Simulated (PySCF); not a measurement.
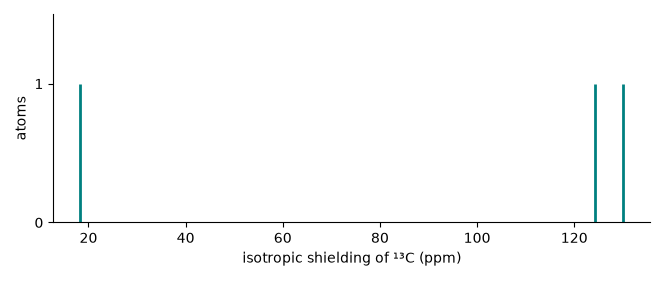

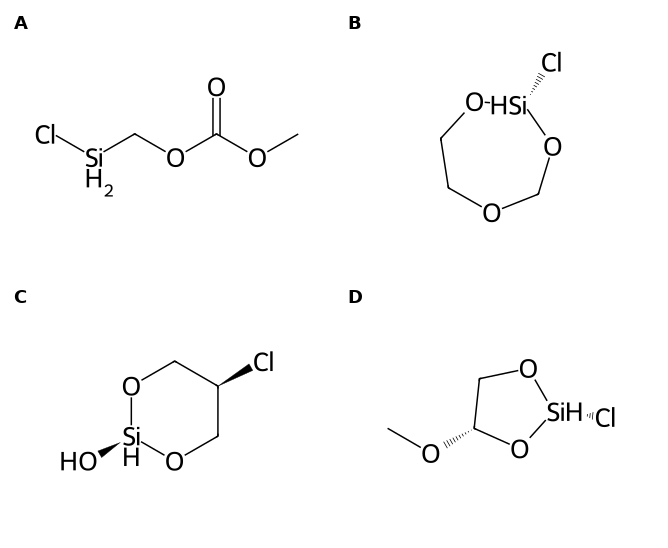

The sticks are computed shieldings of one of the molecules, for one fixed geometry (GFN2-xTB) with near-equal lines merged to their mean. Low shielding means a high chemical shift. Method: GIAO PBE0/pcSseg-1 NMR shielding, non-relativistic, gas phase (PySCF 2.14.0).

Which molecule gives this pattern?

Answer. A, `COC(=O)OC[SiH2]Cl`. Its 3 C atoms give lines at 18.3, 124.3, 130.1 ppm.

The geometry is semi-empirical. Around Si such bond lengths and angles can be off by a tenth of an ångström or more and by several degrees, and values that hang on the shape move with them.

Cost: 4 timed runs behind this (PBE0/pcSseg-1 NMR shielding; inputs of 15 atoms) took 55 to 67 s of wall time each, on one thread of Arm Neoverse N1. The hosts were shared with other jobs, which can slow a run.
